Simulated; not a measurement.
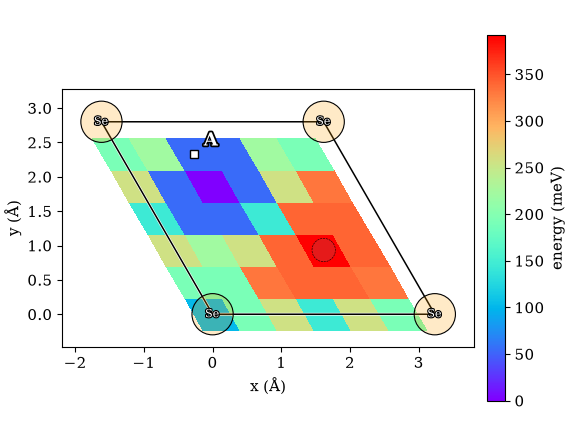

CH on a two-dimensional sheet of MoSe₂ of the 1T type (3 atoms of substrate and one adsorbate in a 1 × 1 cell). CH is moved over the surface cell; relaxed at each place: the height of the adsorbate's atoms; substrate rigid; the origin of the map has the adsorbate above Se2. Places are given modulo a cell vector. The map is drawn in real space over the plane of the surface. Grid: 6 × 6 points; 10 points were computed and 26 follow by symmetry. All energies are given in meV relative to the lowest grid point. Energies and slopes of some neighbouring points disagree (a jump in structure or state, or too coarse a mesh). The magnetic moment jumps between some neighbouring points. With one adsorbate in each 1 × 1 cell, its nearest image is 3.2 Å away, so neighbouring adsorbates interact. These are results of an electronic-structure code, DFT PBE+D3(BJ), scalar-relativistic, plane waves, PAW, not measurements. Settings: cutoff 420 eV, k-mesh 9×9×1, gaussian smearing 0.1 eV, spin-polarised.

In the figure: one coloured cell a grid point, labelled circles for the atoms of the top layer and small ones for the second layer, the outline of one cell of the plane, the point A.

Question: Which way does the force act at A, and how strong is it?

Answer: A, at (2/6, 5/6) of the cell vectors, is not a stationary point. The computed force is 0.25 eV/Å in the plane, pointing down and right in the picture (components 0.13 and −0.22 eV/Å).

PAW datasets: the set soft_1.

Cost: the run behind this (5 atoms in its input) took 24 min (wall time) on one thread of Intel Xeon 6975P-C (Granite Rapids). Launch command: `dft run input.yaml --threads 1 --pin off --max-ram 3072MiB --backend cpu --events-out ev --progress --plain --runs-dir out`. The host was shared, and the program was a development build.
